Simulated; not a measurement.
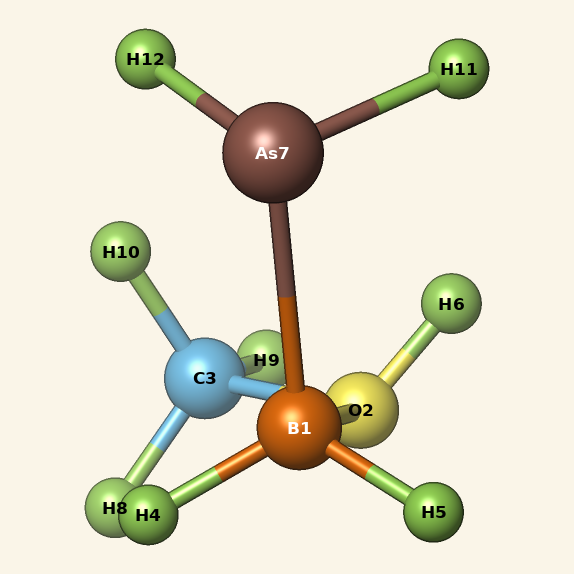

O2 lies behind B1. The molecule seen a little off the B1–O2 bond, B1 in front. Distant atoms are faded towards the background colour. The computed structure is the end point of a PBE0-D4/def2-TZVP optimisation.

### What is the torsion angle As7–B1–O2–C3? The sign is positive where the front bond must turn clockwise to cover the back bond.

−83°, about perpendicular.

The PBE0-D4/def2-TZVP run behind this (12 atoms in its input) needed 70 s on 8 threads of Intel Xeon at 2.5 GHz. The host was shared, and the program was a development build.
